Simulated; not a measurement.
# HfAgPd in the AlB2 type: lattice stability ahead of a resistivity run

The plan: relax HfAgPd in the AlB2 type, check its phonons, and, if the lattice is stable, compute its Eliashberg function and ρ(T).

Calculated with an electronic-structure code; DFT PBE, scalar-relativistic, plane waves, PAW; PAW set soft_1.

The structure was built from a prototype and need not be the compound's stable phase.

## 1. Set-up

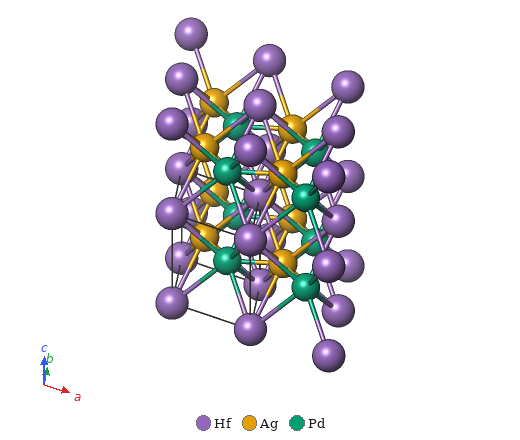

Start, viewed from a free direction; hafnium purple, silver orange, palladium teal. 2×2×2 cells are drawn. Some periodic images of atoms are drawn too.

## 2. Rough relaxation

The start is far from rest, so a relaxation with loose thresholds does the first part.

The input, input.yaml:

```yaml
crystal:
  lattice:
    - [3.90787, 0.0, 0.0]
    - [-1.95393, 3.38431, 0.0]
    - [0.0, 0.0, 4.10326]
  atoms:
    - { symbol: Hf, position: [0.0, 0.0, 0.0] }
    - { symbol: Ag, position: [0.33333333, 0.66666667, 0.5] }
    - { symbol: Pd, position: [0.66666667, 0.33333333, 0.5] }
kpoints:
  mp_grid: { grid: [6, 6, 6] }
hamiltonian:
  xc: pbe
  pseudopotentials: { kind: paw, paw: { folder: soft_1 } }
scf:
  occupations: { method: gaussian, width: 0.1 }
output:
  forces: true
  stress: true
  eigenvalues: true
relax:
  adjacent_minimum: "off"
  f_tol: 0.05
  max_steps: 80
  cell: { stress_tol: 0.5 }
```

Command:

```bash
$ dft run input.yaml --threads 4 --pin off --max-ram 12288MiB --backend cpu --events-out ev --progress --plain --runs-dir out
```

Numbers of over 12 decimals in the logs are rounded to 6 here.

What it wrote:

```text
The last accepted step is kept in <dir> (removed where the run ends without a failure and the disk answers)
Engine: dft, aarch64-unknown-linux-gnu
Pseudopotentials: kind: paw
Pseudopotential: Hf, paw, valence charge 26, recommended cutoff 420 eV (normal), soft_1/Hf.paw
Pseudopotential: Ag, paw, valence charge 19, recommended cutoff 420 eV (normal), soft_1/Ag.paw
Pseudopotential: Pd, paw, valence charge 18, recommended cutoff 420 eV (normal), soft_1/Pd.paw
Functional definition: PBE
  parameter kappa = 0.804
  parameter beta = 0.066725
  exchange = pbe_x(kappa = kappa, mu = beta*pi^2/3)
  correlation = pbe_c(beta = beta)
Crystal: 3 atoms, lattice volume = 54.267 Å³
Basis set: ecut = 420 eV, 1105 PW (Γ), exchange–correlation on 54×54×60 points (8 copies of the dense FFT grid, shifted against one another)
Bands: 38, of which v1, the nominal top of the filled ones, is band 32 counted from 1 (31 counted from 0)
Symmetry: 12 space group operations
Space group: P-6m2 (ITA 187), of the structure as read, at distance tolerance 3.8e-5 Å
k-points: 28 of 216 (time reversal used)
Non-local potential: Hf, projectors of the file, l = 0: 3, l = 1: 2, l = 2: 2, l = 3: 3
Non-local potential: Ag, projectors of the file, l = 0: 3, l = 1: 2, l = 2: 2, l = 3: 1
Non-local potential: Pd, projectors of the file, l = 0: 2, l = 1: 2, l = 2: 2, l = 3: 1
PAW form: soft (Blöchl's): semilocal exchange-correlation on the pseudo side does not see the compensation charge
PAW one-centre angular grid: Hf, 590 points (default); XC on 64 Gauss nodes
PAW one-centre angular grid: Ag, 590 points (default); XC on 64 Gauss nodes
PAW one-centre angular grid: Pd, 590 points (default); XC on 64 Gauss nodes
Initial density: superposition of atomic densities (chi_scale 0.1, normalization cell, long waves kept (reshape's long-wave potential 0.00 eV rms))
Initial wavefunctions: pseudopotential atomic-orbital guess
Functional: x = pbe(κ = 0.804, μ = 0.219515), c = pbe(β = 0.066725)
SCF iter   1: F=—  HF=-30304.268442 eV  |F-HF|=—  |Δ(HF+E_count)|=         —  Δρ=5.03e-1  dr2=2.90e2  ethr=3.10e-3  ⟨swp⟩=4.9  Hψ=3358  notcnv=0
preconditioner: auto → Kerker (q_TF=auto, 2.797 Å⁻¹)  [metal: Δε(μ)=0.044 eV  Ē_g=11.630 eV  σ=0.100 eV  W_gap=0.24  n_scr=20 (ndim 8)  ℏωp=31.5 eV  f_vac=0.000  D(μ)=4.63/eV (n_scr^D=58)]
SCF iter   2: F=—  HF=-30286.614120 eV  |F-HF|=—  |Δ(HF+E_count)|=    1.77e1  Δρ=1.79e-1  dr2=3.77e1  ethr=3.10e-3  ⟨swp⟩=3.1  Hψ=2473  notcnv=0  defer=32
SCF iter   3: F=—  HF=-30283.674949 eV  |F-HF|=—  |Δ(HF+E_count)|=    2.94e0  Δρ=4.83e-2  dr2=2.87e0  ethr=3.10e-3  ⟨swp⟩=2.5  Hψ=1985  notcnv=0  defer=29
SCF iter   4: F=—  HF=-30283.282648 eV  |F-HF|=—  |Δ(HF+E_count)|=   3.92e-1  Δρ=2.82e-2  dr2=9.25e-1  ethr=3.10e-3  ⟨swp⟩=2.1  Hψ=1898  notcnv=0  defer=32
SCF iter   5: F=—  HF=-30283.151410 eV  |F-HF|=—  |Δ(HF+E_count)|=   1.31e-1  Δρ=1.07e-2  dr2=1.62e-1  ethr=1.47e-3  ⟨swp⟩=2.8  Hψ=1721  notcnv=0  defer=30
SCF iter   6: F=—  HF=-30283.126163 eV  |F-HF|=—  |Δ(HF+E_count)|=   2.52e-2  Δρ=5.18e-3  dr2=3.37e-2  ethr=2.57e-4  ⟨swp⟩=1.5  Hψ=1241  notcnv=0  defer=31
SCF iter   7: F=—  HF=-30283.119822 eV  |F-HF|=—  |Δ(HF+E_count)|=   6.34e-3  Δρ=1.39e-3  dr2=1.83e-3  ethr=5.35e-5  ⟨swp⟩=1.9  Hψ=1188  notcnv=0  defer=31
SCF iter   8: F=—  HF=-30283.119801 eV  |F-HF|=—  |Δ(HF+E_count)|=   2.07e-5  Δρ=8.81e-4  dr2=9.00e-4  ethr=2.91e-6  ⟨swp⟩=1.0  Hψ=1043  notcnv=0  defer=31
SCF iter   9: F=—  HF=-30283.119625 eV  |F-HF|=—  |Δ(HF+E_count)|=   1.76e-4  Δρ=3.17e-4  dr2=1.05e-4  ethr=1.43e-6  ⟨swp⟩=1.8  Hψ=1107  notcnv=0  defer=31
SCF iter  10: F=—  HF=-30283.119590 eV  |F-HF|=—  |Δ(HF+E_count)|=   3.54e-5  Δρ=4.41e-5  dr2=1.87e-6  ethr=1.67e-7  ⟨swp⟩=2.0  Hψ=1669  notcnv=0  defer=31
SCF iter  11: F=—  HF=-30283.119564 eV  |F-HF|=—  |Δ(HF+E_count)|=   2.58e-5  Δρ=1.80e-5  dr2=2.69e-7  ethr=2.97e-9  ⟨swp⟩=2.2  Hψ=1788  notcnv=0  defer=31
SCF iter  12: F=-30283.119564 eV  HF=-30283.119564 eV  |F-HF|=2.19e-8  |Δ(HF+E_count)|=   2.54e-8  Δρ=4.86e-6  dr2=1.69e-8  ethr=1.59e-10  ⟨swp⟩=9.6  Hψ=4797  notcnv=0
SCF 1 converged in 12 iterations: F = -30283.119564 eV  dr2 = 1.69e-8
  greatest PAW one-centre occupation: 1.002 electrons in one spin orbital (limit 2), on the Ag atom at site 1 (counted from 0), in its partial waves of l = 0
relax step   1: F+E_penalty+E_count = -30283.11956407 eV  Δ(F+E_penalty+E_count) = +0.000e0 eV  max|allowed force component| = 7.710e-17 eV/Å  Δτ_max = 0.0000 Å  P = +31.372 GPa  Ω = 54.267 Å³  (12 SCF iters, dr2 threshold 1.00e-7 eV, accepted)
Crystal: 3 atoms, lattice volume = 58.793 Å³
Basis set: ecut = 420 eV, 1165 PW (Γ), exchange–correlation on 54×54×60 points (8 copies of the dense FFT grid, shifted against one another)
Initial density: handed on by an earlier stage of this run
Initial wavefunctions: those handed on with the density
iter 1 solved again at ethr=9.54e-4 eV; its pass at ethr=3.10e-3 eV (dr2=6.01e-1 eV) is discarded
SCF iter   1: F=—  HF=-30284.502996 eV  |F-HF|=—  |Δ(HF+E_count)|=         —  Δρ=2.01e-2  dr2=6.03e-1  ethr=9.54e-4  ⟨swp⟩=1.3  Hψ=5753  notcnv=0
preconditioner: auto → Kerker (q_TF=auto, 2.760 Å⁻¹)  [metal: Δε(μ)=0.054 eV  Ē_g=13.524 eV  σ=0.100 eV  W_gap=0.29  n_scr=20 (ndim 8)  ℏωp=32.5 eV  f_vac=0.000  D(μ)=3.46/eV (n_scr^D=28)]
SCF iter   2: F=—  HF=-30284.409374 eV  |F-HF|=—  |Δ(HF+E_count)|=   9.36e-2  Δρ=8.81e-3  dr2=6.22e-2  ethr=9.54e-4  ⟨swp⟩=2.6  Hψ=1697  notcnv=0
SCF iter   3: F=—  HF=-30284.396658 eV  |F-HF|=—  |Δ(HF+E_count)|=   1.27e-2  Δρ=4.60e-3  dr2=2.05e-2  ethr=9.87e-5  ⟨swp⟩=2.0  Hψ=1565  notcnv=0  defer=1
SCF iter   4: F=—  HF=-30284.392953 eV  |F-HF|=—  |Δ(HF+E_count)|=   3.70e-3  Δρ=1.54e-3  dr2=1.50e-3  ethr=3.25e-5  ⟨swp⟩=2.1  Hψ=1858  notcnv=0  defer=1
SCF iter   5: F=—  HF=-30284.391954 eV  |F-HF|=—  |Δ(HF+E_count)|=   9.99e-4  Δρ=6.52e-4  dr2=2.92e-4  ethr=2.38e-6  ⟨swp⟩=3.0  Hψ=1997  notcnv=0  defer=1
SCF iter   6: F=—  HF=-30284.391822 eV  |F-HF|=—  |Δ(HF+E_count)|=   1.32e-4  Δρ=2.67e-4  dr2=5.59e-5  ethr=4.63e-7  ⟨swp⟩=2.0  Hψ=1788  notcnv=0  defer=1
SCF iter   7: F=—  HF=-30284.391811 eV  |F-HF|=—  |Δ(HF+E_count)|=   1.11e-5  Δρ=1.37e-4  dr2=1.09e-5  ethr=8.88e-8  ⟨swp⟩=2.0  Hψ=1892  notcnv=0  defer=1
SCF iter   8: F=—  HF=-30284.391809 eV  |F-HF|=—  |Δ(HF+E_count)|=   1.55e-6  Δρ=4.78e-5  dr2=9.89e-7  ethr=1.74e-8  ⟨swp⟩=2.0  Hψ=1713  notcnv=0  defer=1
SCF iter   9: F=-30284.391809 eV  HF=-30284.391809 eV  |F-HF|=2.34e-7  |Δ(HF+E_count)|=   3.31e-7  Δρ=2.18e-5  dr2=2.70e-7  ethr=4.76e-10  ⟨swp⟩=9.8  Hψ=5843  notcnv=0
SCF 2 converged in 9 iterations: F = -30284.391809 eV  dr2 = 2.70e-7
[...]
[... from here on, the SCF cycles and remarks between the steps are left out ...]
relax step   4: F+E_penalty+E_count = -30285.58452862 eV  Δ(F+E_penalty+E_count) = -4.989e-1 eV  max|allowed force component| = 9.714e-17 eV/Å  Δτ_max = 0.0000 Å  P = +1.396 GPa  Ω = 58.519 Å³  energy of the carried Pulay correction = -2.329e-3 eV  (8 SCF iters, dr2 threshold 3.00e-7 eV, accepted)
relax step   5: F+E_penalty+E_count = -30285.93662264 eV  Δ(F+E_penalty+E_count) = -3.521e-1 eV  max|allowed force component| = 4.780e-17 eV/Å  Δτ_max = 0.0000 Å  P = +0.588 GPa  Ω = 57.221 Å³  energy of the carried Pulay correction = -1.820e-3 eV  (8 SCF iters, dr2 threshold 3.00e-7 eV, accepted)
relax step   6: F+E_penalty+E_count = -30286.22358166 eV  Δ(F+E_penalty+E_count) = -2.870e-1 eV  max|allowed force component| = 4.009e-17 eV/Å  Δτ_max = 0.0000 Å  P = +0.710 GPa  Ω = 55.588 Å³  energy of the carried Pulay correction = -1.132e-3 eV  (9 SCF iters, dr2 threshold 3.00e-7 eV, accepted)
relax step   7: F+E_penalty+E_count = -30286.40931280 eV  Δ(F+E_penalty+E_count) = -1.857e-1 eV  max|allowed force component| = 2.467e-17 eV/Å  Δτ_max = 0.0000 Å  P = +1.907 GPa  Ω = 53.848 Å³  energy of the carried Pulay correction = -3.661e-4 eV  (9 SCF iters, dr2 threshold 3.00e-7 eV, accepted)
relax step   8: F+E_penalty+E_count = -30286.45770754 eV  Δ(F+E_penalty+E_count) = -4.839e-2 eV  max|allowed force component| = 1.041e-17 eV/Å  Δτ_max = 0.0000 Å  P = +0.638 GPa  Ω = 52.898 Å³  energy of the carried Pulay correction = +1.442e-5 eV  (9 SCF iters, dr2 threshold 3.00e-7 eV, accepted)
relax step   9: F+E_penalty+E_count = -30286.46487766 eV  Δ(F+E_penalty+E_count) = -7.170e-3 eV  max|allowed force component| = 1.889e-17 eV/Å  Δτ_max = 0.0000 Å  P = -1.466 GPa  Ω = 54.110 Å³  energy of the carried Pulay correction = -5.618e-4 eV  (8 SCF iters, dr2 threshold 3.00e-7 eV, accepted)
relax step  10: F+E_penalty+E_count = -30286.46859054 eV  Δ(F+E_penalty+E_count) = -3.713e-3 eV  max|allowed force component| = 3.624e-17 eV/Å  Δτ_max = 0.0000 Å  P = -0.094 GPa  Ω = 53.522 Å³  energy of the carried Pulay correction = -2.733e-4 eV  (7 SCF iters, dr2 threshold 3.00e-7 eV, accepted)
relax step  11: F+E_penalty+E_count = -30286.52518562 eV  Δ(F+E_penalty+E_count) = -5.660e-2 eV  max|allowed force component| = 4.240e-17 eV/Å  Δτ_max = 0.0000 Å  P = +1.773 GPa  Ω = 53.522 Å³  stress off target by 2.75e0 GPa  SCF on the basis re-selected at this cell (its energy is not comparable with the rows above)  (7 SCF iters)
relax step  12: F+E_penalty+E_count = -30286.53352036 eV  Δ(F+E_penalty+E_count) = -8.335e-3 eV  max|allowed force component| = 3.547e-17 eV/Å  Δτ_max = 0.0000 Å  P = +0.453 GPa  Ω = 53.889 Å³  energy of the carried Pulay correction = -1.972e-4 eV  (6 SCF iters, dr2 threshold 3.00e-7 eV, accepted)
relax step  13: F+E_penalty+E_count = -30286.53398016 eV  Δ(F+E_penalty+E_count) = -4.598e-4 eV  max|allowed force component| = 2.159e-17 eV/Å  Δτ_max = 0.0000 Å  P = +0.028 GPa  Ω = 54.021 Å³  energy of the carried Pulay correction = -2.654e-4 eV  (6 SCF iters, dr2 threshold 3.00e-7 eV, accepted)
iter 1 solved again at ethr=1.08e-8 eV; its pass at ethr=3.10e-3 eV (dr2=6.83e-6 eV) is discarded
SCF iter   1: F=—  HF=-30286.534149 eV  |F-HF|=—  |Δ(HF+E_count)|=         —  Δρ=1.74e-4  dr2=4.12e-7  ethr=1.08e-8  ⟨swp⟩=3.4  Hψ=6799  notcnv=0
preconditioner: auto → Kerker (q_TF=auto, 2.799 Å⁻¹)  [metal: Δε(μ)=0.053 eV  Ē_g=13.722 eV  σ=0.100 eV  W_gap=0.29  n_scr=26 (ndim 8)  ℏωp=33.9 eV  f_vac=0.000  D(μ)=2.63/eV (n_scr^D=26)]
SCF iter   2: F=—  HF=-30286.534208 eV  |F-HF|=—  |Δ(HF+E_count)|=   5.89e-5  Δρ=8.89e-5  dr2=1.17e-7  ethr=6.55e-10  ⟨swp⟩=2.2  Hψ=1649  notcnv=0
SCF iter   3: F=—  HF=-30286.534220 eV  |F-HF|=—  |Δ(HF+E_count)|=   1.22e-5  Δρ=2.24e-5  dr2=1.05e-8  ethr=1.86e-10  ⟨swp⟩=2.1  Hψ=1741  notcnv=0
iter 4 did not close the SCF: its close was put off for the readings that it lacked (scf_convergence_deferred on its scf_iter line)
SCF iter   4: F=-30286.534221 eV  HF=-30286.534221 eV  |F-HF|=1.75e-10  |Δ(HF+E_count)|=   8.03e-7  Δρ=1.34e-6  dr2=8.12e-10  ethr=1.66e-11  ⟨swp⟩=2.4  Hψ=1816  notcnv=0
iter 5 did not close the SCF: its close was put off for the readings that it lacked (scf_convergence_deferred on its scf_iter line)
SCF iter   5: F=-30286.534221 eV  HF=-30286.534221 eV  |F-HF|=3.64e-11  |Δ(HF+E_count)|=  5.82e-11  Δρ=4.77e-7  dr2=1.80e-10  ethr=1.29e-12  ⟨swp⟩=2.0  Hψ=1832  notcnv=0
SCF iter   6: F=-30286.534221 eV  HF=-30286.534221 eV  |F-HF|=1.09e-11  |Δ(HF+E_count)|=  1.82e-11  Δρ=1.33e-7  dr2=1.28e-11  ethr=1.00e-12  ⟨swp⟩=2.7  Hψ=3314  notcnv=0
SCF 14 converged in 6 iterations: F = -30286.534221 eV  dr2 = 1.28e-11
relax step  14: F+E_penalty+E_count = -30286.53422073 eV  Δ(F+E_penalty+E_count) = -2.406e-4 eV  max|allowed force component| = 2.159e-17 eV/Å  Δτ_max = 0.0000 Å  P = +0.025 GPa  Ω = 54.021 Å³  stress off target by 4.66e-2 GPa  SCF on the basis re-selected at this cell (its energy is not comparable with the rows above)  (6 SCF iters)
basis re-selected at this cell: Δ(F+E_penalty+E_count) = -2.406e-4 eV, ΔP = -0.003 GPa vs the last step (what re-selecting the basis moved, of the pressure what is left beyond the Pulay correction that the steps carried, after the strain that the cell walked since its last selection, with what the two solves' SCF thresholds leave and, on support functions, any second-order correction that the steps lacked; it is no m [...]
SCF converged after 6 iterations
Free energy (F): -30286.534221 eV
Harris-Foulkes:  -30286.534221 eV  (|F-HF|=1.09e-11)
Internal energy: -30286.521068 eV  (E = F + TS)
E sigma→0 (E₀):  -30286.527645 eV
Entropy (-TS):   -0.013152 eV (-4.384 meV/atom)
Fermi energy:    18.463417 eV
--- Per-component energies (eV) ---
  E_band       = -396.843432
  E_kinetic    = 1322.629447
  E_local      = -10247.025408  (includes V_loc(G=0)·N_el)
  E_nonlocal   = 458.188028
  E_hartree    = 4841.221903
  E_xc         = -564.788240
  E_vxc        = -632.254504  (∫ρ·V_xc dr)
  E_paw        = -15460.371238  (= ΣΔE_a)
  E_vpaw       = -980.825633  (= ΣTr[D̂ρ^β])
  E_aug_tail   = 0.000685  (compensation charges beyond the density's cutoff)
  E_ewald      = -10636.376245
  E_smearing   = -0.013152  (= −TS)
  E_closure    = -0.000000  (closes the sum)
  Σ components = -30286.534221   (vs F -30286.534221, Δ=0.00e0)
--- Forces (eV/Å), atoms counted from 1 ---
  atom   1  Hf     0.00000000     0.00000000     0.00000000
  atom   2  Ag    -0.00000000    -0.00000000    -0.00000000
  atom   3  Pd     0.00000000    -0.00000000     0.00000000
  max |Σ_I F_I| component: 1.39e-17 eV/Å
--- Stress (GPa, compression-positive) ---
        0.013822      -0.000000      -0.000000
        0.000000       0.013822      -0.000000
       -0.000000      -0.000000       0.046640
  P = ⅓ Tr σ = 0.0248 GPa (0.248 kbar)
--- Band table (eV; the first three rows and the last of 28) ---
  k-point 0: bands = [... 28 lower, 16.6547, 16.6547, 17.4549, 17.9120, 17.9120, 23.1278, 23.1278, 23.8526, ... 2 higher]
  k-point 1: bands = [... 28 lower, 16.1563, 16.1563, 18.5066, 18.8966, 18.8966, 21.6668, 21.6668, 24.0282, ... 2 higher]
  k-point 2: bands = [... 28 lower, 15.5614, 16.4240, 20.2963, 20.3378, 20.3378, 20.6907, 20.6907, 24.3410, ... 2 higher]
  k-point 27: bands = [... 28 lower, 16.7862, 17.3454, 18.7133, 18.8569, 19.1373, 20.3479, 22.0331, 23.5109, ... 2 higher]
--- Relaxed structure (12 steps of the walk, 12 accepted, 2 SCFs on fresh bases) ---
  F+E_penalty+E_count = -30286.53422073 eV   max|allowed force component| = 2.159e-17 eV/Å   (the final SCF, on the basis selected at the relaxed cell)
  cell:  # Å, volume = 54.0210 Å³
    - [4.648707, -3.434011800905853e-6, 7.734674754288529e-18]
    - [-2.324351, 4.025900, -3.867332429001084e-18]
    - [8.121407197570075e-18, 0, 2.886471]
  atoms:
    - { symbol: Hf, position: [0, 0, 0] }
    - { symbol: Ag, position: [0.333333, 0.666667, 0.500000] }
    - { symbol: Pd, position: [0.666667, 0.333333, 0.500000] }
```

Wall time 27 s (4 threads of Arm Neoverse V2, shared host); peak memory 0.44 GiB.

The steps of the relaxation:

| step | energy less that of the first step (eV) | largest force component (eV/Å) | pressure (GPa) | volume (Å³) |
| --- | --- | --- | --- | --- |
| 1 | 0.0000 | 0.0000 | 31.37 | 54.27 |
| 2 | -1.2722 | 0.0000 | 10.12 | 58.79 |
| 3 | -1.9660 | 0.0000 | 4.06 | 59.19 |
| 4 | -2.4650 | 0.0000 | 1.40 | 58.52 |
| 5 | -2.8171 | 0.0000 | 0.59 | 57.22 |
| 6 | -3.1040 | 0.0000 | 0.71 | 55.59 |
| 7 | -3.2897 | 0.0000 | 1.91 | 53.85 |
| 8 | -3.3381 | 0.0000 | 0.64 | 52.90 |
| 9 | -3.3453 | 0.0000 | -1.47 | 54.11 |
| 10 | -3.3490 | 0.0000 | -0.09 | 53.52 |
| 11* | -3.4056 | 0.0000 | 1.77 | 53.52 |
| 12 | -3.4140 | 0.0000 | 0.45 | 53.89 |
| 13 | -3.4144 | 0.0000 | 0.03 | 54.02 |
| 14* | -3.4147 | 0.0000 | 0.02 | 54.02 |

Relaxation steps marked * repeat the geometry before them on a plane-wave basis chosen anew for their cell, so energy and pressure can jump there.

Forces are held to the 12 operations that the run works with; a distortion that breaks them can't arise in this run.

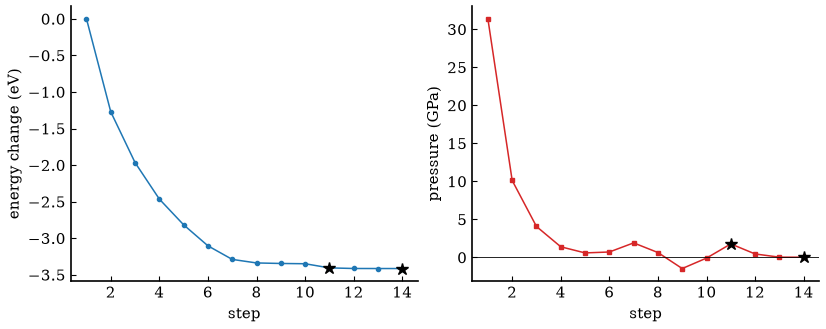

Energy and pressure along the relaxation. Stars mark steps on a basis chosen anew.

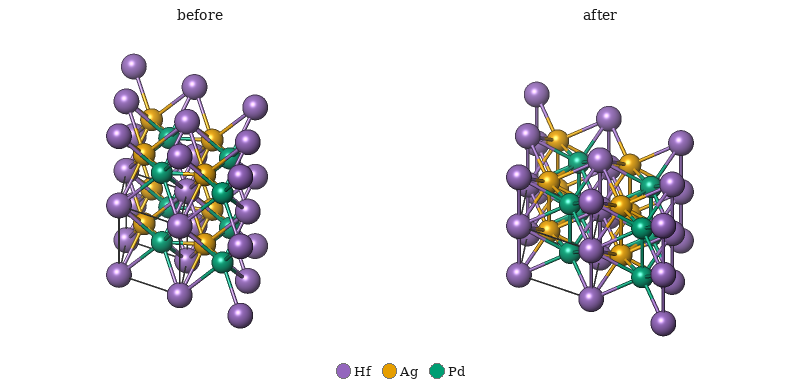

Before and after, at one scale.

| cell as run | before | after | change |
| --- | --- | --- | --- |
| a (Å) | 3.908 | 4.649 | +19.0 % |
| b (Å) | 3.908 | 4.649 | +19.0 % |
| c (Å) | 4.103 | 2.886 | -29.7 % |
| volume (Å³/atom) | 18.09 | 18.01 | -0.5 % |

Final coordinates:

```cif
data_structure
_symmetry_space_group_name_H-M 'P 1'
_symmetry_Int_Tables_number 1
_cell_length_a 4.6487
_cell_length_b 4.6487
_cell_length_c 2.8865
_cell_angle_alpha 90.000
_cell_angle_beta 90.000
_cell_angle_gamma 120.000
_cell_volume 54.02
loop_
_atom_site_label
_atom_site_type_symbol
_atom_site_fract_x
_atom_site_fract_y
_atom_site_fract_z
_atom_site_occupancy
Hf1 Hf 0.00000 0.00000 0.00000 1
Ag2 Ag 0.33333 0.66667 0.50000 1
Pd3 Pd 0.66667 0.33333 0.50000 1
```

Numbers from this step:

- pressure: 0.02476 GPa
- volume per atom: 18.01 Å³/atom
- metallic on mesh: yes
- gap on the k-mesh: 0 eV

The largest force is now zero by symmetry and the largest stress component 0.047 GPa.

## 3. Relaxing cell and atoms

The structure is brought to rest under this functional.

input.yaml, the sections that differ from step 2:

```yaml
crystal:
  lattice:
    - [4.6487074155, -3.434e-06, 0.0]
    - [-2.3243507338, 4.0259004336, 0.0]
    - [0.0, 0.0, 2.8864711946]
  atoms:
    - { symbol: Hf, position: [0.0, 0.0, 0.0] }
    - { symbol: Ag, position: [0.3333333333, 0.6666666667, 0.5] }
    - { symbol: Pd, position: [0.6666666667, 0.3333333333, 0.5] }
kpoints:
  mp_grid: { grid: [9, 9, 10] }
relax:
  adjacent_minimum: "off"
  f_tol: 0.005
  max_steps: 80
  cell: { stress_tol: 0.05 }
# hamiltonian, scf, output: as in step 2
```

What it wrote:

```text
[the first part of the log is left out]
  E_vxc        = -632.273291  (∫ρ·V_xc dr)
  E_paw        = -15460.435696  (= ΣΔE_a)
  E_vpaw       = -980.931466  (= ΣTr[D̂ρ^β])
  E_aug_tail   = 0.000692  (compensation charges beyond the density's cutoff)
  E_ewald      = -10634.031019
  E_smearing   = -0.011649  (= −TS)
  E_closure    = -0.000000  (closes the sum)
  Σ components = -30286.554615   (vs F -30286.554615, Δ=0.00e0)
[...]
--- Stress (GPa, compression-positive) ---
        0.046609      -0.000000       0.000000
       -0.000000       0.046609       0.000000
        0.000000       0.000000       0.017031
  P = ⅓ Tr σ = 0.0367 GPa (0.367 kbar)
--- Band table (eV; the first three rows and the last of 72) ---
[...]
--- Relaxed structure (3 steps of the walk, 3 accepted, 1 SCFs on fresh bases) ---
[...]
cell:  # Å, volume = 54.0584 Å³
    - [4.642216, -3.429215815505944e-6, 0.0]
    - [-2.321105, 4.020279, 0.0]
    - [0.0, 0.0, 2.896554]
  atoms:
    - { symbol: Hf, position: [0, 0, 0.0] }
    - { symbol: Ag, position: [0.333333, 0.666667, 0.5] }
    - { symbol: Pd, position: [0.666667, 0.333333, 0.5] }
```

It took 17 s on 4 threads; peak memory 0.52 GiB; 62 s of CPU time.

The steps of the relaxation:

| step | energy less that of the first step (eV) | largest force component (eV/Å) | pressure (GPa) | volume (Å³) |
| --- | --- | --- | --- | --- |
| 1 | 0.0000 | 0.0000 | 0.05 | 54.02 |
| 2 | -0.0003 | 0.0000 | -0.12 | 54.14 |
| 3 | -0.0005 | 0.0000 | 0.04 | 54.06 |
| 4 | -0.0005 | 0.0000 | 0.04 | 54.06 |

The log counts 1 steps on a newly chosen plane-wave basis, not all of them marked here; energy and pressure can jump at such steps.

| conventional cell, symmetrised | before | after | change |
| --- | --- | --- | --- |
| a (Å) | 4.649 | 4.642 | -0.1 % |
| b (Å) | 4.649 | 4.642 | -0.1 % |
| c (Å) | 2.886 | 2.897 | +0.3 % |
| volume (Å³/atom) | 18.01 | 18.02 | +0.1 % |

Final coordinates:

```xyz
3
Lattice="4.6422 0.0000 0.0000 -2.3211 4.0203 0.0000 0.0000 0.0000 2.8966" Properties=species:S:1:pos:R:3 pbc="T T T"
Hf    0.0000    0.0000    0.0000
Ag    0.0000    2.6802    1.4483
Pd    2.3211    1.3401    1.4483
```

Numbers from this step:

```
pressure        : 0.03675 GPa
volume per atom : 18.02 Å³/atom
```

The largest force is now zero by symmetry and the largest stress component 0.047 GPa.

(Continued in part 2 of 3.)

[Logs are printed without paths, hosts, clocks, repeated set-up lines and the standing remarks that a program may print on its own settings, such as how far it seeks lower states.]

[Hosts, paths, dates, database ids (printed as entryN), source tags and the programs' standing remarks are cut or masked in the printed files.]
